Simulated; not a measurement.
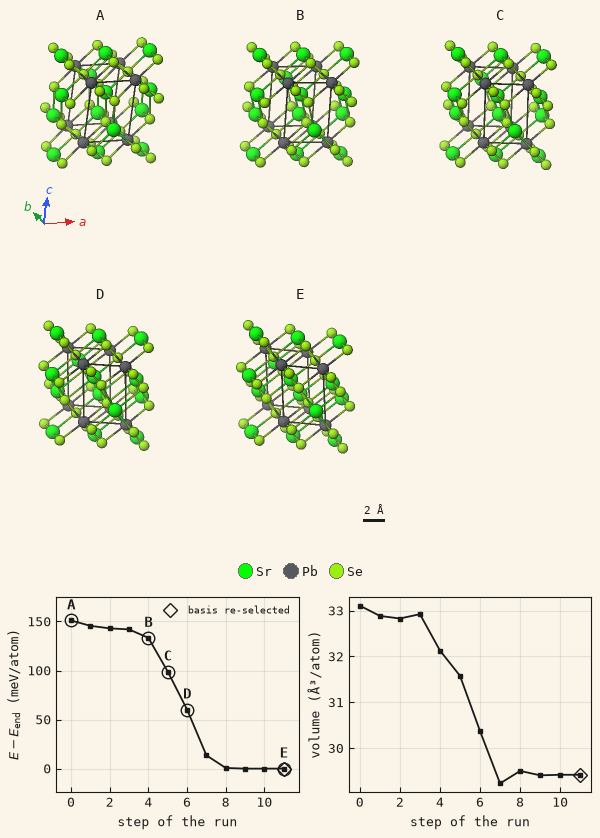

Frames of a relaxation of solid Sr$_{2}$PbSe$_{3}$ (built on the Li2CeO3-65 type type), marked on the history of the run. Style: ball-and-stick. Shown: the cell of the calculation, reduced to other axes, slightly off an axis. Lengths and directions refer to the drawn axes.

Case: shaken.

Computed with DFT, PBEsol, plane waves, PAW. Settings: plane-wave cutoff 420 eV; k-point mesh 4 × 4 × 4; occupations fermi dirac; smearing width 0.05 eV; no spin polarisation; cell and atoms relaxed; force threshold 0.01 eV/Å; at most 120 steps.

Q: What happens along the run?

A: The energy falls by 151 meV per atom in 10 accepted moves (11 points after the start). The largest force component goes from 0.35 to 0.00066 eV/Å. The pressure goes from −0.06 to 0.00 GPa. At 1 point the geometry stayed and the basis and grid were re-selected for the new cell (energy shift of less than 0.05 meV per atom at most each time). A Se atom moves most relative to the cell: 0.76 Å roughly along [−3 −1 −1]. Largest moves by element: Se 0.76 Å, Sr 0.70 Å, Pb 0.04 Å. The drawn cell changes as follows: a 4.559 → 4.366 Å (−4.2 %), b 6.154 → 6.171 Å (+0.3 %), c 7.708 → 7.563 Å (−1.9 %), α 113.3° → 114.1°, β 90.4° → 106.8°, γ 90.6° → 90.0°; the volume changes by −11.1 %. Some distances before and after: Se–Sr 5.481 → 3.097 Å, Pb–Se 2.955 → 3.089 Å, Se–Sr 2.984 → 3.097 Å, Se–Sr 3.012 → 3.077 Å. New near contacts form: Se–Sr (5.48 → 3.10 Å). Bond angles that change, for instance: Sr–Se–Pb 129.3° → 179.9°, Se–Sr–Se 130.9° → 179.6°, Sr–Se–Pb 131.8° → 179.9°. The space group (tolerance 0.01 Å) goes from P1 (No. 1) to Immm (No. 71). Cost: 3.1 min on 2 threads of Arm Neoverse V2, on a shared host, peak memory 0.6 GiB. Energy changes below include the shifts from bases selected anew. From step 0 to 4: a Se atom moves most (0.33 Å), volume −3.0 %, energy −17.8 meV per atom. From step 4 to 5: a Se atom moves most (0.18 Å), volume −1.7 %, energy −34.4 meV per atom. From step 5 to 6: Sr and Se atoms move most (0.17 Å), volume −3.8 %, energy −38.7 meV per atom. From step 6 to 11: a Se atom moves most (0.27 Å), volume −3.1 %, energy −60.2 meV per atom.

| step | E − E(0), meV/atom | largest force component, eV/Å | pressure, GPa | volume, Å³/atom | note |
| --- | --- | --- | --- | --- | --- |
| 0 | 0.00 | 0.3521 | -0.06 | 33.109 |  |
| 1 | -5.49 | 0.2749 | 0.02 | 32.885 |  |
| 2 | -8.06 | 0.0146 | 0.10 | 32.828 |  |
| 3 | -9.13 | 0.0301 | -0.07 | 32.923 |  |
| 4 | -17.78 | 0.3749 | 0.34 | 32.130 |  |
| 5 | -52.13 | 0.3002 | -0.39 | 31.579 |  |
| 6 | -90.84 | 0.6463 | -0.02 | 30.372 |  |
| 7 | -137.55 | 0.5157 | 0.59 | 29.232 |  |
| 8 | -150.42 | 0.0435 | -0.13 | 29.505 |  |
| 9 | -151.10 | 0.0117 | 0.02 | 29.409 |  |
| 10 | -151.10 | 0.0007 | 0.00 | 29.421 |  |
| 11 | -151.06 | 0.0007 | 0.00 | 29.421 | same geometry, new basis |
